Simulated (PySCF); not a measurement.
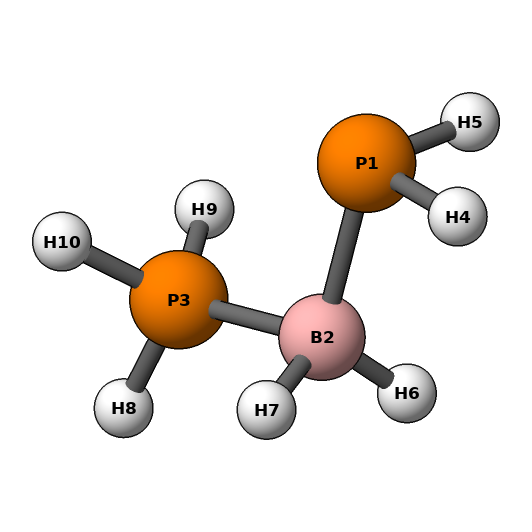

The questions are on isotropic NMR shieldings of the H atoms. The geometry was computed by an optimisation with PBE0-D3(BJ)/def2-SVP. No frequency run is at hand to confirm it as a minimum. Properties computed with GIAO PBE0/cc-pVDZ NMR shielding, non-relativistic, gas phase (PySCF 2.14.0).

Give the isotropic NMR shieldings of the H atoms atom by atom.

| atom | σ (ppm) |
| --- | --- |
| H4 | 29.44 |
| H5 | 29.98 |
| H6 | 29.28 |
| H7 | 29.72 |
| H8 | 26.86 |
| H9 | 27.38 |
| H10 | 27.18 |

Time and hardware: the PBE0/cc-pVDZ NMR shielding run behind this (10 atoms in its input) took 4.9 s of wall time on one thread of Arm Neoverse V1, with a peak memory of 0.45 GiB. The host was shared, so the time is rough.
